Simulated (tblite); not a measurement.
Geometry relaxation, with input and output: C2H10F2OSi3 (part 1 of 3)

C2H10F2OSi3, SMILES COC(F)(F)[SiH2][SiH2][SiH3], computed with GFN2-xTB geometry optimisation, gas phase (tblite 0.8.0).

It belongs to a series of runs on one base structure; here: H on C replaced by OCH3.

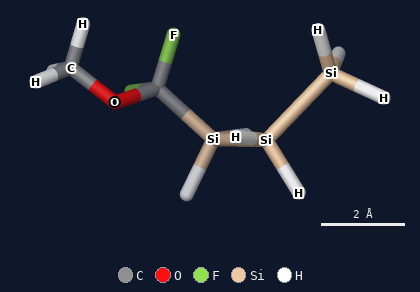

*The input geometry (stick view, seen at a tilt).*

**Key numbers**

| quantity | value |
| --- | --- |
| outcome | converged |
| total energy | −764.3831 eV |
| hardware | 1 CPU thread, shared host |
| wall time | 4.2 s |
| peak memory | 0.18 GiB |

**Input**
```
{"job": {"kind": "relax", "xc": "GFN2-xTB", "basis": "xTB"}, "charge": 0, "multiplicity": 1}
C     -3.166700     0.761200     0.042200
O     -2.021700     0.045300     0.333000
C     -1.256600    -0.137100    -0.836500
F     -0.916000     1.080600    -1.377100
F     -2.142300    -0.771600    -1.720400
Si     0.137300    -1.321700    -0.614900
Si     1.794300    -0.538300     0.639000
Si     3.196400     0.800500    -0.500800
H     -2.899600     1.758700    -0.374300
H     -3.800700     0.825500     0.966100
H     -3.798900     0.211300    -0.705400
H     -0.424000    -2.507900     0.083200
H      0.621700    -1.862600    -1.903800
H      2.649900    -1.677600     1.085600
H      1.355100     0.173700     1.833000
H      4.576900     0.418300    -0.158100
H      3.040600     0.557700    -1.942600
H      3.045500     2.190200    -0.124500
```

The first line tells a small driver script what to run in tblite; the rest is the geometry in Å.

Launch command:
```bash
OMP_NUM_THREADS=1 python <driver script> task.json out
```

**The program's output**
```
step      E/eV     max force
  0    -763.60807    2.756
  1    -763.87787    0.907
  2    -763.95483    0.690
  3    -764.03012    0.699
  4    -764.09025    0.553
  5    -764.13070    0.511
  6    -764.16055    0.467
  7    -764.18869    0.419
  8    -764.21422    0.337
  9    -764.23671    0.383
 10    -764.25185    0.342
 11    -764.26012    0.224
 12    -764.26536    0.179
 13    -764.26890    0.124
 14    -764.27052    0.115
 15    -764.27151    0.093
 16    -764.27269    0.103
 17    -764.27424    0.096
 18    -764.27592    0.106
 19    -764.27742    0.114
 20    -764.27875    0.107
 21    -764.28010    0.092
 22    -764.28136    0.091
 23    -764.28237    0.082
 24    -764.28325    0.080
 25    -764.28426    0.083
 26    -764.28546    0.104
 27    -764.28664    0.092
 28    -764.28762    0.074
 29    -764.28860    0.103
 30    -764.28996    0.137
 31    -764.29166    0.127
 32    -764.29311    0.101
 33    -764.29408    0.080
 34    -764.29489    0.078
 35    -764.29597    0.107
 36    -764.29760    0.163
 37    -764.29952    0.168
 38    -764.30109    0.106
 39    -764.30206    0.065
 40    -764.30263    0.059
 41    -764.30307    0.054
 42    -764.30350    0.050
 43    -764.30394    0.052
 44    -764.30439    0.061
 45    -764.30487    0.062
 46    -764.30540    0.058
 47    -764.30596    0.052
 48    -764.30648    0.049
 49    -764.30683    0.040
 50    -764.30702    0.032
 51    -764.30717    0.033
 52    -764.30736    0.037
 53    -764.30764    0.041
 54    -764.30796    0.046
 55    -764.30819    0.040
 56    -764.30834    0.033
 57    -764.30849    0.032
 58    -764.30869    0.036
 59    -764.30893    0.045
 60    -764.30918    0.040
 61    -764.30942    0.044
 62    -764.30967    0.044
 63    -764.30992    0.040
 64    -764.31014    0.036
 65    -764.31032    0.030
 66    -764.31051    0.039
 67    -764.31077    0.046
 68    -764.31114    0.051
 69    -764.31160    0.057
 70    -764.31208    0.058
 71    -764.31252    0.053
 72    -764.31287    0.041
 73    -764.31314    0.038
 74    -764.31340    0.042
 75    -764.31369    0.058
 76    -764.31401    0.063
 77    -764.31427    0.041
 78    -764.31442    0.029
 79    -764.31454    0.030
 80    -764.31470    0.053
 81    -764.31494    0.072
 82    -764.31526    0.069
 83    -764.31553    0.036
 84    -764.31571    0.030
 85    -764.31581    0.022
 86    -764.31589    0.023
 87    -764.31596    0.019
 88    -764.31603    0.021
 89    -764.31610    0.024
 90    -764.31620    0.029
 91    -764.31632    0.031
 92    -764.31643    0.023
 93    -764.31651    0.023
 94    -764.31658    0.022
 95    -764.31664    0.022
 96    -764.31670    0.016
 97    -764.31676    0.023
 98    -764.31682    0.021
 99    -764.31689    0.024
100    -764.31697    0.024
101    -764.31708    0.033
102    -764.31718    0.035
103    -764.31726    0.024
104    -764.31732    0.024
105    -764.31742    0.028
106    -764.31762    0.047
107    -764.31800    0.081
108    -764.31860    0.098
109    -764.31917    0.071
110    -764.31948    0.059
111    -764.31968    0.057
112    -764.31993    0.050
113    -764.32036    0.073
114    -764.32099    0.077
115    -764.32161    0.066
116    -764.32207    0.064
117    -764.32246    0.037
118    -764.32272    0.030
119    -764.32290    0.030
120    -764.32315    0.036
121    -764.32348    0.038
122    -764.32384    0.042
123    -764.32409    0.028
124    -764.32422    0.034
125    -764.32435    0.031
126    -764.32445    0.025
127    -764.32466    0.024
128    -764.32483    0.029
129    -764.32517    0.037
130    -764.32542    0.036
131    -764.32567    0.039
132    -764.32590    0.033
133    -764.32622    0.050
134    -764.32652    0.054
135    -764.32681    0.051
136    -764.32702    0.039
137    -764.32721    0.029
138    -764.32739    0.034
139    -764.32780    0.055
140    -764.32852    0.075
141    -764.32919    0.067
142    -764.32986    0.062
143    -764.33053    0.063
144    -764.33118    0.071
145    -764.33193    0.075
146    -764.33241    0.095
147    -764.33173    0.138
148    -764.33383    0.076
149    -764.33457    0.072
150    -764.33615    0.087
151    -764.33814    0.097
152    -764.33940    0.106
153    -764.34022    0.052
154    -764.34084    0.081
155    -764.34141    0.072
156    -764.34222    0.063
157    -764.34296    0.076
158    -764.34397    0.070
159    -764.34495    0.057
160    -764.34443    0.172
161    -764.34565    0.059
162    -764.34597    0.043
163    -764.34651    0.045
164    -764.34706    0.065
165    -764.34744    0.051
166    -764.34785    0.047
167    -764.34843    0.059
168    -764.34890    0.057
169    -764.34953    0.066
170    -764.35029    0.086
171    -764.35112    0.072
172    -764.35160    0.096
173    -764.35265    0.053
174    -764.35330    0.052
175    -764.35402    0.060
176    -764.35458    0.069
177    -764.35538    0.079
178    -764.35630    0.057
179    -764.35711    0.070
180    -764.35757    0.115
181    -764.35825    0.056
182    -764.35898    0.082
183    -764.36009    0.066
184    -764.36131    0.075
185    -764.36210    0.061
186    -764.36258    0.051
187    -764.36290    0.031
188    -764.36323    0.041
189    -764.36358    0.033
190    -764.36381    0.031
191    -764.36395    0.028
192    -764.36404    0.020
193    -764.36409    0.014
194    -764.36413    0.013
195    -764.36417    0.012
196    -764.36422    0.016
197    -764.36427    0.016
198    -764.36433    0.014
199    -764.36439    0.012
200    -764.36444    0.013
201    -764.36448    0.011
202    -764.36453    0.015
203    -764.36460    0.022
204    -764.36468    0.024
205    -764.36476    0.018
206    -764.36484    0.019
207    -764.36491    0.020
208    -764.36500    0.025
209    -764.36511    0.028
210    -764.36523    0.031
211    -764.36536    0.031
212    -764.36551    0.033
213    -764.36568    0.027
214    -764.36584    0.029
215    -764.36598    0.030
216    -764.36610    0.029
217    -764.36626    0.031
218    -764.36647    0.043
219    -764.36671    0.039
220    -764.36690    0.029
221    -764.36707    0.029
222    -764.36725    0.038
223    -764.36750    0.048
224    -764.36776    0.034
225    -764.36803    0.040
226    -764.36833    0.047
227    -764.36888    0.073
228    -764.36970    0.084
229    -764.37038    0.057
230    -764.37085    0.064
231    -764.37069    0.116
232    -764.37167    0.051
233    -764.37205    0.054
234    -764.37252    0.096
235    -764.37333    0.091
236    -764.37414    0.062
237    -764.37611    0.068
238    -764.37761    0.057
239    -764.37812    0.121
240    -764.35272    0.518
241    -764.37922    0.040
242    -764.37961    0.039
243    -764.38043    0.058
244    -764.38064    0.054
245    -764.38112    0.055
246    -764.38139    0.048
247    -764.38168    0.052
248    -764.38195    0.029
249    -764.38214    0.034
250    -764.38231    0.032
251    -764.38246    0.033
252    -764.38259    0.026
253    -764.38268    0.026
254    -764.38276    0.024
255    -764.38285    0.020
256    -764.38291    0.017
257    -764.38297    0.019
258    -764.38302    0.014
259    -764.38306    0.011
260    -764.38308    0.009
```

**Trajectory as extended XYZ (Å, eV, eV/Å), 27 of the 261 frames kept, from step=0 to step=260**
```
18
Properties=species:S:1:pos:R:3:forces:R:3 step=0 energy=-763.60807
C    -3.1667    0.7612    0.0422   -2.0020   0.5510  -0.0650
O    -2.0217    0.0453    0.3330    2.0030  -0.4280  -1.0050
C    -1.2566   -0.1371   -0.8365   -2.6270   0.4320   0.7120
F    -0.9160    1.0806   -1.3771   -0.3010  -0.6240  -0.0590
F    -2.1423   -0.7716   -1.7204    0.7230   0.6670  -0.3790
Si    0.1373   -1.3217   -0.6149    0.7120  -2.3580   0.1930
Si    1.7943   -0.5383    0.6390    0.8150  -0.0870   1.0560
Si    3.1964    0.8005   -0.5008    0.8670   0.1090  -0.4230
H    -2.8996    1.7587   -0.3743   -0.4200  -0.4080   0.4300
H    -3.8007    0.8255    0.9661    0.8380   0.1870  -0.6600
H    -3.7989    0.2113   -0.7054    0.4050   0.4710   0.4140
H    -0.4240   -2.5079    0.0832   -0.2070   0.2980  -0.3100
H     0.6217   -1.8626   -1.9038   -0.3330   0.3240   0.0240
H     2.6499   -1.6776    1.0856   -0.4050   0.2060   0.0290
H     1.3551    0.1737    1.8330   -0.0950  -0.0630   0.2710
H     4.5769    0.4183   -0.1581   -0.0550   0.1590  -0.1320
H     3.0406    0.5577   -1.9426    0.0660   0.2390   0.0490
H     3.0455    2.1902   -0.1245    0.0180   0.3240  -0.1440
18
Properties=species:S:1:pos:R:3:forces:R:3 step=10 energy=-764.25185
C    -3.2129    0.7818    0.0523    0.0030  -0.0610  -0.0330
O    -2.0206    0.0034    0.2378   -0.0510   0.3260   0.0900
C    -1.3040   -0.2202   -0.8752   -0.0100  -0.0740   0.0620
F    -0.8460    0.9722   -1.4190   -0.0600  -0.1110   0.0040
F    -2.1064   -0.7341   -1.8687    0.0550   0.0930  -0.1400
Si    0.1377   -1.4575   -0.5243    0.0630  -0.0690   0.0360
Si    1.8552   -0.5152    0.7163   -0.0440  -0.0730  -0.0430
Si    3.2920    0.8423   -0.5139   -0.0570  -0.0140   0.0330
H    -2.9979    1.7909   -0.3169    0.1550  -0.1570   0.0520
H    -3.7081    0.8440    1.0183    0.0910  -0.0760  -0.0080
H    -3.8445    0.2615   -0.6674   -0.1970   0.0710   0.0010
H    -0.5750   -2.6117    0.0402   -0.0130   0.0520  -0.0810
H     0.5101   -1.7986   -1.9081    0.0180  -0.0500   0.0800
H     2.6052   -1.6951    1.2060   -0.0580   0.1120   0.0240
H     1.3402    0.1296    1.9404    0.0470  -0.0380  -0.0820
H     4.6886    0.4900   -0.2174   -0.0640   0.1030  -0.0520
H     3.0832    0.6569   -1.9562    0.0430   0.0180   0.0800
H     3.0944    2.2662   -0.2206    0.0790  -0.0540  -0.0200
18
Properties=species:S:1:pos:R:3:forces:R:3 step=20 energy=-764.27875
C    -3.2175    0.7809    0.0572    0.0210  -0.0080   0.0010
O    -2.0339   -0.0050    0.2228    0.0660   0.0090   0.0090
C    -1.3041   -0.2314   -0.8829   -0.0190  -0.0360  -0.0480
F    -0.8198    0.9554   -1.4189   -0.0070  -0.0330   0.1020
F    -2.0975   -0.7080   -1.9002    0.0040  -0.0240  -0.0760
Si    0.1255   -1.4911   -0.5187   -0.0140   0.0640   0.0060
Si    1.8442   -0.5256    0.7041   -0.0450   0.0190  -0.0370
Si    3.2808    0.8498   -0.5098   -0.0110  -0.0030   0.0210
H    -2.9685    1.7791   -0.3067    0.0280   0.0310   0.0260
H    -3.6767    0.8340    1.0398    0.0230   0.0360   0.0240
H    -3.9015    0.3008   -0.6446    0.0050  -0.0370  -0.0200
H    -0.6240   -2.6342    0.0113   -0.0060   0.0040  -0.0110
H     0.5345   -1.8443   -1.8868   -0.0040  -0.0310   0.0260
H     2.5970   -1.6744    1.2402    0.0130  -0.0050   0.0020
H     1.3411    0.1358    1.9194   -0.0230   0.0190  -0.0300
H     4.6869    0.5447   -0.2345    0.0310  -0.0250   0.0160
H     3.0962    0.6636   -1.9503   -0.0190   0.0150  -0.0110
H     3.1285    2.2762   -0.2178   -0.0430   0.0050  -0.0020
18
Properties=species:S:1:pos:R:3:forces:R:3 step=30 energy=-764.28996
C    -3.1884    0.7790    0.0736    0.0030  -0.0130  -0.0040
O    -2.0428   -0.0636    0.2013    0.1350  -0.0190   0.0070
C    -1.3034   -0.2524   -0.9064    0.0310  -0.0150  -0.0340
F    -0.7921    0.9510   -1.3721    0.0150  -0.0020   0.0470
F    -2.0830   -0.6662   -1.9625    0.0230  -0.0110   0.0250
Si    0.1117   -1.5239   -0.5207   -0.0630   0.0420  -0.0200
Si    1.8185   -0.5169    0.6795   -0.0290   0.0390  -0.0040
Si    3.2734    0.8595   -0.5077   -0.0380  -0.0150   0.0000
H    -2.9049    1.7694   -0.2852    0.0410   0.0210  -0.0210
H    -3.6157    0.8522    1.0691   -0.0110  -0.0120   0.0280
H    -3.9052    0.3284   -0.6135   -0.0600   0.0130  -0.0300
H    -0.6727   -2.6487   -0.0062    0.0050  -0.0240   0.0530
H     0.5618   -1.9306   -1.8570   -0.0200   0.0020  -0.0620
H     2.5810   -1.6398    1.2489    0.0130  -0.0440   0.0370
H     1.2941    0.1819    1.8625   -0.0330   0.0050   0.0170
H     4.6809    0.5601   -0.2251   -0.0090  -0.0110   0.0070
H     3.0851    0.6879   -1.9474    0.0100   0.0050  -0.0580
H     3.0930    2.2791   -0.2075   -0.0120   0.0400   0.0120
18
Properties=species:S:1:pos:R:3:forces:R:3 step=40 energy=-764.30263
C    -3.1240    0.7706    0.0915   -0.0020  -0.0070   0.0170
O    -2.0238   -0.1351    0.1742    0.0570  -0.0120   0.0070
C    -1.2708   -0.2739   -0.9300    0.0200  -0.0140  -0.0080
F    -0.7200    0.9453   -1.3038    0.0150  -0.0150  -0.0070
F    -2.0350   -0.6026   -2.0246    0.0100   0.0160   0.0210
Si    0.1015   -1.5808   -0.5433   -0.0240   0.0220  -0.0100
Si    1.7615   -0.5051    0.6610    0.0190   0.0150  -0.0170
Si    3.2158    0.8768   -0.5261   -0.0030  -0.0110   0.0150
H    -2.7872    1.7465   -0.2630   -0.0260   0.0080  -0.0010
H    -3.5132    0.8498    1.1021   -0.0290   0.0240   0.0250
H    -3.8905    0.3726   -0.5763   -0.0020   0.0260  -0.0320
H    -0.6970   -2.6646    0.0364    0.0250  -0.0160  -0.0150
H     0.5262   -2.0190   -1.8791   -0.0110  -0.0240  -0.0050
H     2.5277   -1.5968    1.2907    0.0070   0.0080   0.0260
H     1.1845    0.2268    1.8030   -0.0090  -0.0270  -0.0220
H     4.6143    0.5651   -0.2112    0.0000   0.0000   0.0100
H     3.0901    0.7392   -1.9786   -0.0390  -0.0100   0.0070
H     3.0311    2.2915   -0.1993   -0.0080   0.0190  -0.0100
18
Properties=species:S:1:pos:R:3:forces:R:3 step=50 energy=-764.30702
C    -3.1010    0.7763    0.0996    0.0160  -0.0060   0.0020
O    -2.0038   -0.1362    0.1747    0.0240  -0.0090   0.0130
C    -1.2521   -0.2770   -0.9305    0.0050  -0.0100   0.0030
F    -0.6743    0.9363   -1.2889   -0.0040  -0.0050   0.0010
F    -2.0207   -0.5734   -2.0296    0.0060  -0.0060   0.0080
Si    0.1074   -1.6048   -0.5608   -0.0130  -0.0040  -0.0020
Si    1.7520   -0.5096    0.6493   -0.0030   0.0000   0.0160
Si    3.1944    0.8894   -0.5271   -0.0150  -0.0150   0.0110
H    -2.7598    1.7541   -0.2454   -0.0110   0.0110  -0.0020
H    -3.4945    0.8507    1.1099    0.0030   0.0000  -0.0020
H    -3.8686    0.3906   -0.5749    0.0140   0.0150  -0.0160
H    -0.6779   -2.6876    0.0375   -0.0090  -0.0010  -0.0100
H     0.4993   -2.0690   -1.8986    0.0030   0.0150   0.0060
H     2.5174   -1.5725    1.3286    0.0070  -0.0010  -0.0150
H     1.1291    0.2180    1.7680   -0.0170   0.0080   0.0010
H     4.5895    0.5715   -0.2007   -0.0070   0.0210  -0.0230
H     3.0499    0.7427   -1.9774    0.0010  -0.0050   0.0100
H     3.0054    2.3067   -0.2097    0.0000  -0.0090  -0.0020
```

Hardware: one thread of Arm Neoverse N1. The machine was shared with other jobs.
